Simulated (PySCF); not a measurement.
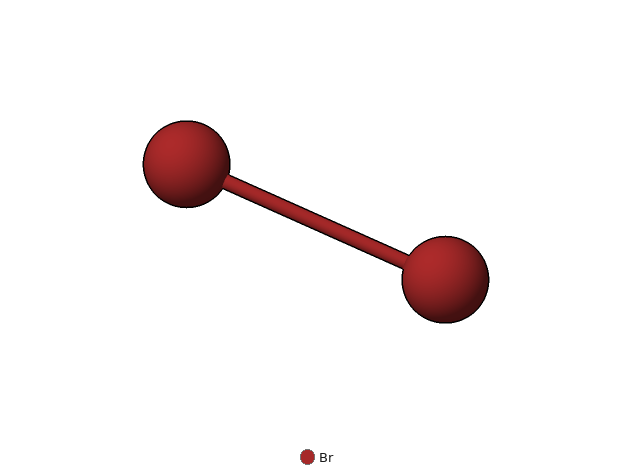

The geometry was computed by an optimisation with PBE0-D3(BJ)/def2-SVP. No frequency run is at hand to confirm it as a minimum.

Description:

It has 2 atoms: 2 bromine (Br₂). SMILES: `BrBr`. This geometry has D∞h symmetry.

Timing: the PBE0-D3(BJ)/def2-SVP geometry optimisation behind this (2 atoms in its input) took 2.7 s of wall time on one thread of Arm Neoverse V2, with a peak memory of 0.28 GiB. The host was shared, so the time is rough.
